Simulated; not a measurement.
# WSe: energy against volume

This session on WSe sets out to follow the energy without spin against volume.

Program: an electronic-structure code. Level of theory: DFT PBE+U, scalar-relativistic, plane waves, PAW. These are calculated values, not measurements.

6 further runs of the same task are left out: 6 that didn't finish. Runs told in other sessions of the task aren't counted.

## Step 1: The starting structure

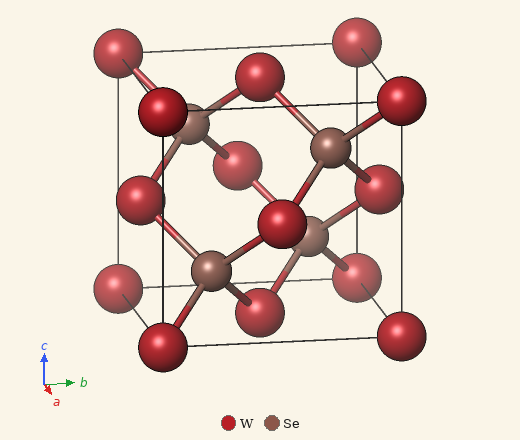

The starting structure, seen slightly off an axis (tungsten red, selenium brown). Atoms on the faces are drawn again on the opposite ones. The cell drawn here is the conventional one.

Structure file:

```
W Se
1.0
     0.00000    3.12339    3.12339
     3.12339    0.00000    3.12339
     3.12339    3.12339    0.00000
W Se
1 1
Cartesian
  0.0000 0.0000 0.0000
  1.5617 1.5617 1.5617
```

This cell was relaxed beforehand with the same method: volume 30.47 Å³/atom, gap on the mesh none (metal), site moments up to 3.0 μB.

This is a hypothetical structure, made by putting the elements on a prototype's sites.

## Step 2: V/V0 = 0.8, start: no spin polarisation

Input file input.yaml:

```yaml
crystal:
  lattice:
    - [0.0, 2.8994965976, 2.8994965976]
    - [2.8994965976, 0.0, 2.8994965976]
    - [2.8994965976, 2.8994965976, 0.0]
  atoms:
    - { symbol: W, position: [0.0, 0.0, 0.0] }
    - { symbol: Se, position: [0.25, 0.25, 0.25] }
basis:
  ecutwfc: 420
kpoints:
  mp_grid: { grid: [12, 12, 12] }
hamiltonian:
  xc: pbe
  hubbard: { sites: [{ species: W, l: d, u_eff: 6.2 }] }
scf:
  occupations: { method: gaussian, width: 0.1 }
output:
  forces: true
  stress: true
  eigenvalues: true
```

On the command line:

```
$ dft run input.yaml --threads 1 --pin off --max-ram 2560MiB --backend cpu --events-out ev --progress --plain --runs-dir out
```

What it wrote (excerpt; [...] marks lines left out):

```text
Warning: RAYON_NUM_THREADS=1 ignored (pool sized by the plan → 1); use --threads N
W: projections on atomic orbitals take those of the free atom [Kr 4d10 4f14] 5s2 5p6 5d4 6s2, of charge +0.00 (hamiltonian.pseudopotentials.projection_atoms); the dataset's partial waves leave at most 6.5e-5 of an orbital's norm unspanned inside its sphere
Se: projections on atomic orbitals take those of the free atom [Ar] 3d10 4s2 4p4, of charge +0.00 (hamiltonian.pseudopotentials.projection_atoms); the dataset's partial waves leave at most 2.3e-6 of an orbital's norm unspanned inside its sphere
[...]
Pseudopotentials: kind: paw
Pseudopotential: W, paw, valence charge 14, recommended cutoff 420 eV (normal), W.paw
Pseudopotential: Se, paw, valence charge 16, recommended cutoff 420 eV (normal), Se.paw
Functional definition: PBE
[...]
Crystal: 2 atoms, lattice volume = 48.753 Å³
Basis set: ecut = 420 eV, 941 PW (Γ), exchange–correlation on 60×60×60 points (8 copies of the dense FFT grid, shifted against one another)
Bands: 19, of which v1, the nominal top of the filled ones, is band 15 counted from 1 (14 counted from 0)
Symmetry: 24 space group operations
Space group: F-43m (ITA 216), of the structure as read, at distance tolerance 3.7e-5 Å
k-points: 72 of 1728 (time reversal used)
[...]
SCF iter   1: F=—  HF=-15843.645712 eV  |F-HF|=—  |Δ(HF+E_count)|=         —  Δρ=3.26e-2  dr2=3.22e-1  ethr=1.07e-3  ⟨swp⟩=1.0  Hψ=8306  notcnv=0
[...]
SCF iter  13: F=-15846.044297 eV  HF=-15846.044297 eV  |F-HF|=1.09e-9  |Δ(HF+E_count)|=   5.33e-7  Δρ=3.83e-6  dr2=1.05e-8  ethr=3.33e-10  ⟨swp⟩=5.8  Hψ=5955  notcnv=0
[...]
SCF converged after 13 iterations
Free energy (F): -15846.044297 eV
[...]
E sigma→0 (E₀):  -15846.044297 eV
Fermi energy:    11.074021 eV
[...]
--- Forces (eV/Å), atoms counted from 1 ---
  atom   1  W     -0.00000000     0.00000000     0.00000000
  atom   2  Se    -0.00000000     0.00000000    -0.00000000
[...]
--- Stress (GPa, compression-positive) ---
       12.745837       0.000000       0.000000
       -0.000000      12.745837       0.000000
       -0.000000       0.000000      12.745837
  P = ⅓ Tr σ = 12.7458 GPa (127.458 kbar)
--- Band table (eV; the first three rows and the last of 72) ---
  k-point 0: bands = ["-62.0599", "-36.5672", "-36.5672", "-36.5672", "-36.5582", "-36.5582", "-26.3895", "-26.3895", "-26.3895", "-3.0734", "7.6345", "7.6345", "7.6345", "8.5079", "8.5079", "11.8798", "17.0846", "17.0846", "17.0846"]
[...]
Occupation matrices written to <dir>
```

Wall time 14 s (1 thread of Intel Xeon Platinum 8259CL at 2.50GHz (Skylake/Cascade Lake), shared host); peak memory 0.47 GiB.

Read-out: -7923.0221 eV/atom at zero smearing, pressure 12.75 GPa and a gap of 0.99 eV on the mesh.

## Step 3: V/V0 = 0.86, start: no spin polarisation

input.yaml: that of step 2 with these lines changed.

```diff
@@ -2,5 +2,5 @@
   lattice:
-    - [0.0, 2.8994965976, 2.8994965976]
-    - [2.8994965976, 0.0, 2.8994965976]
-    - [2.8994965976, 2.8994965976, 0.0]
+    - [0.0, 2.9702437558, 2.9702437558]
+    - [2.9702437558, 0.0, 2.9702437558]
+    - [2.9702437558, 2.9702437558, 0.0]
   atoms:
```

On the command line:

```
$ dft run input.yaml --threads 1 --pin off --max-ram 2560MiB --backend cpu --events-out ev --progress --plain --runs-dir out
```

What it wrote (excerpt; [...] marks lines left out):

```text
Warning: RAYON_NUM_THREADS=1 ignored (pool sized by the plan → 1); use --threads N
W: projections on atomic orbitals take those of the free atom [Kr 4d10 4f14] 5s2 5p6 5d4 6s2, of charge +0.00 (hamiltonian.pseudopotentials.projection_atoms); the dataset's partial waves leave at most 6.5e-5 of an orbital's norm unspanned inside its sphere
Se: projections on atomic orbitals take those of the free atom [Ar] 3d10 4s2 4p4, of charge +0.00 (hamiltonian.pseudopotentials.projection_atoms); the dataset's partial waves leave at most 2.3e-6 of an orbital's norm unspanned inside its sphere
[...]
[... 4 set-up lines as earlier in the session ...]
[...]
Crystal: 2 atoms, lattice volume = 52.409 Å³
[...]
SCF iter  15: F=-15846.253987 eV  HF=-15846.253987 eV  |F-HF|=8.03e-8  |Δ(HF+E_count)|=   1.10e-6  Δρ=7.89e-6  dr2=5.12e-8  ethr=3.33e-10  ⟨swp⟩=3.4  Hψ=5790  notcnv=0
[...]
SCF converged after 15 iterations
Free energy (F): -15846.253987 eV
[...]
E sigma→0 (E₀):  -15846.253987 eV
Fermi energy:    10.008605 eV
[...]
--- Forces (eV/Å), atoms counted from 1 ---
  atom   1  W     -0.00000000     0.00000000     0.00000000
  atom   2  Se    -0.00000000     0.00000000    -0.00000000
[...]
--- Stress (GPa, compression-positive) ---
        6.014646       0.000000       0.000000
        0.000000       6.014646       0.000000
        0.000000       0.000000       6.014646
  P = ⅓ Tr σ = 6.0146 GPa (60.146 kbar)
--- Band table (eV; the first three rows and the last of 72) ---
  k-point 0: bands = ["-63.2956", "-37.5369", "-37.5369", "-37.5369", "-37.5302", "-37.5302", "-27.5902", "-27.5902", "-27.5902", "-3.7913", "6.8589", "6.8589", "6.8589", "7.4090", "7.4090", "10.6091", "15.7729", "15.7729", "15.7729"]
[...]
Occupation matrices written to <dir>
```

It took 15 s on 1 thread of Intel Xeon Platinum 8259CL at 2.50GHz (Skylake/Cascade Lake), shared host; peak memory 0.48 GiB.

Read-out: -7923.1270 eV/atom at zero smearing, pressure 6.01 GPa and a gap of 1.22 eV on the mesh.

## Step 4: V/V0 = 0.92, start: no spin polarisation

input.yaml: that of step 3 with these lines changed.

```diff
@@ -2,5 +2,5 @@
   lattice:
-    - [0.0, 2.9702437558, 2.9702437558]
-    - [2.9702437558, 0.0, 2.9702437558]
-    - [2.9702437558, 2.9702437558, 0.0]
+    - [0.0, 3.0377722948, 3.0377722948]
+    - [3.0377722948, 0.0, 3.0377722948]
+    - [3.0377722948, 3.0377722948, 0.0]
   atoms:
@@ -21 +21,5 @@
   eigenvalues: true
+  write_density: true
+  write_potential: true
+  elf: true
+  volumetric_format: npy
```

On the command line:

```
$ dft run input.yaml --threads 1 --pin off --max-ram 2560MiB --backend cpu --events-out ev --progress --plain --runs-dir out
```

What it wrote (excerpt; [...] marks lines left out):

```text
Warning: RAYON_NUM_THREADS=1 ignored (pool sized by the plan → 1); use --threads N
W: projections on atomic orbitals take those of the free atom [Kr 4d10 4f14] 5s2 5p6 5d4 6s2, of charge +0.00 (hamiltonian.pseudopotentials.projection_atoms); the dataset's partial waves leave at most 6.5e-5 of an orbital's norm unspanned inside its sphere
Se: projections on atomic orbitals take those of the free atom [Ar] 3d10 4s2 4p4, of charge +0.00 (hamiltonian.pseudopotentials.projection_atoms); the dataset's partial waves leave at most 2.3e-6 of an orbital's norm unspanned inside its sphere
[...]
[... 4 set-up lines as earlier in the session ...]
[...]
Crystal: 2 atoms, lattice volume = 56.065 Å³
[...]
SCF iter  12: F=-15846.333710 eV  HF=-15846.333710 eV  |F-HF|=6.27e-8  |Δ(HF+E_count)|=   5.04e-6  Δρ=5.95e-6  dr2=2.12e-8  ethr=3.33e-10  ⟨swp⟩=7.8  Hψ=9568  notcnv=0
[...]
SCF converged after 12 iterations
Free energy (F): -15846.333710 eV
[...]
E sigma→0 (E₀):  -15846.333710 eV
Fermi energy:    8.927073 eV
[...]
--- Forces (eV/Å), atoms counted from 1 ---
  atom   1  W     -0.00000000     0.00000000    -0.00000000
  atom   2  Se    -0.00000000     0.00000000     0.00000000
[...]
--- Stress (GPa, compression-positive) ---
        1.247105       0.000000       0.000000
        0.000000       1.247105       0.000000
       -0.000000       0.000000       1.247105
  P = ⅓ Tr σ = 1.2471 GPa (12.471 kbar)
--- Band table (eV; the first three rows and the last of 72) ---
  k-point 0: bands = ["-64.3859", "-38.3930", "-38.3930", "-38.3930", "-38.3879", "-38.3879", "-28.6525", "-28.6525", "-28.6525", "-4.4249", "6.1727", "6.1727", "6.1727", "6.4391", "6.4391", "9.4875", "14.5952", "14.5952", "14.5952"]
[...]
Occupation matrices written to <dir>
```

It took 15 s on 1 thread of Intel Xeon Platinum 8259CL at 2.50GHz (Skylake/Cascade Lake), shared host; peak memory 0.45 GiB.

Axes a, b and c in the maps are those of this run's conventional cell (a, b, c = 6.076, 6.076, 6.076 Å).

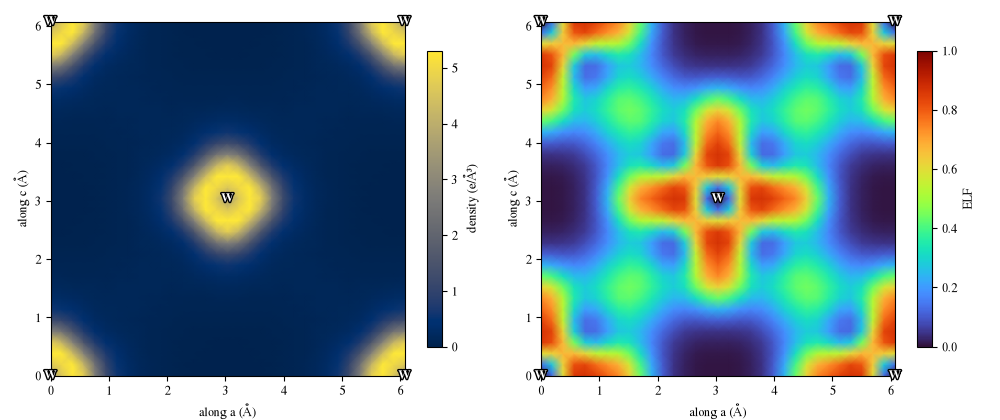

Density (left) and ELF (right) in a lattice plane of the grid's cell (edges 6.08 and 6.08 Å, at 0.000 of the third edge), which holds W. Only atoms in the plane are labelled. Both are smooth fields of the valence electrons: close to the nuclei they are not physical.

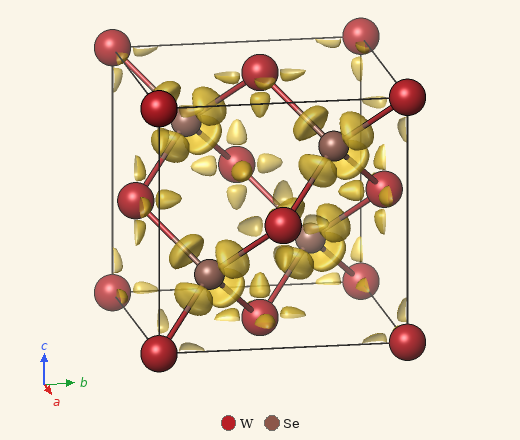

Surface of ELF = 0.79, drawn in one cell.

Outside the cores ELF peaks at 0.85 on the Se–W line, 1.0 Å from Se.

Result: -7923.1669 eV/atom at zero smearing, pressure 1.25 GPa and a gap of 1.14 eV on the mesh.

## Step 5: V/V0 = 0.96, start: no spin polarisation

Input file input.yaml:

```yaml
crystal:
  lattice:
    - [0.0, 3.0811749058, 3.0811749058]
    - [3.0811749058, 0.0, 3.0811749058]
    - [3.0811749058, 3.0811749058, 0.0]
  atoms:
    - { symbol: W, position: [0.0, 0.0, 0.0] }
    - { symbol: Se, position: [0.25, 0.25, 0.25] }
basis:
  ecutwfc: 420
kpoints:
  mp_grid: { grid: [12, 12, 12] }
hamiltonian:
  xc: pbe
  hubbard: { sites: [{ species: W, l: d, u_eff: 6.2 }] }
scf:
  occupations: { method: gaussian, width: 0.1 }
output:
  forces: true
  stress: true
  eigenvalues: true
```

On the command line:

```
$ dft run input.yaml --threads 1 --pin off --max-ram 2560MiB --backend cpu --events-out ev --progress --plain --runs-dir out
```

What it wrote (excerpt; [...] marks lines left out):

```text
Warning: RAYON_NUM_THREADS=1 ignored (pool sized by the plan → 1); use --threads N
W: projections on atomic orbitals take those of the free atom [Kr 4d10 4f14] 5s2 5p6 5d4 6s2, of charge +0.00 (hamiltonian.pseudopotentials.projection_atoms); the dataset's partial waves leave at most 6.5e-5 of an orbital's norm unspanned inside its sphere
Se: projections on atomic orbitals take those of the free atom [Ar] 3d10 4s2 4p4, of charge +0.00 (hamiltonian.pseudopotentials.projection_atoms); the dataset's partial waves leave at most 2.3e-6 of an orbital's norm unspanned inside its sphere
[...]
[... 4 set-up lines as earlier in the session ...]
[...]
Crystal: 2 atoms, lattice volume = 58.503 Å³
[...]
SCF iter  13: F=-15846.333885 eV  HF=-15846.333885 eV  |F-HF|=3.45e-9  |Δ(HF+E_count)|=   3.84e-8  Δρ=3.35e-6  dr2=9.94e-9  ethr=8.81e-11  ⟨swp⟩=2.3  Hψ=4910  notcnv=0
[...]
SCF converged after 13 iterations
Free energy (F): -15846.333885 eV
[...]
E sigma→0 (E₀):  -15846.333885 eV
Fermi energy:    8.274741 eV
[...]
--- Forces (eV/Å), atoms counted from 1 ---
  atom   1  W     -0.00000000     0.00000000     0.00000000
  atom   2  Se    -0.00000000     0.00000000     0.00000000
[...]
--- Stress (GPa, compression-positive) ---
       -1.131402       0.000000       0.000000
       -0.000000      -1.131402       0.000000
        0.000000       0.000000      -1.131402
  P = ⅓ Tr σ = -1.1314 GPa (-11.314 kbar)
--- Band table (eV; the first three rows and the last of 72) ---
  k-point 0: bands = ["-65.0441", "-38.9094", "-38.9094", "-38.9094", "-38.9052", "-38.9052", "-29.2953", "-29.2953", "-29.2953", "-4.8079", "5.7576", "5.7576", "5.7576", "5.8533", "5.8533", "8.8106", "13.8759", "13.8759", "13.8759"]
[...]
Occupation matrices written to <dir>
```

It took 14 s on 1 thread of Intel Xeon Platinum 8259CL at 2.50GHz (Skylake/Cascade Lake), shared host; peak memory 0.5 GiB.

This run gives -7923.1669 eV/atom at zero smearing, pressure -1.13 GPa and a gap of 1.09 eV on the mesh.

(Part 1 of 2 ends here.)
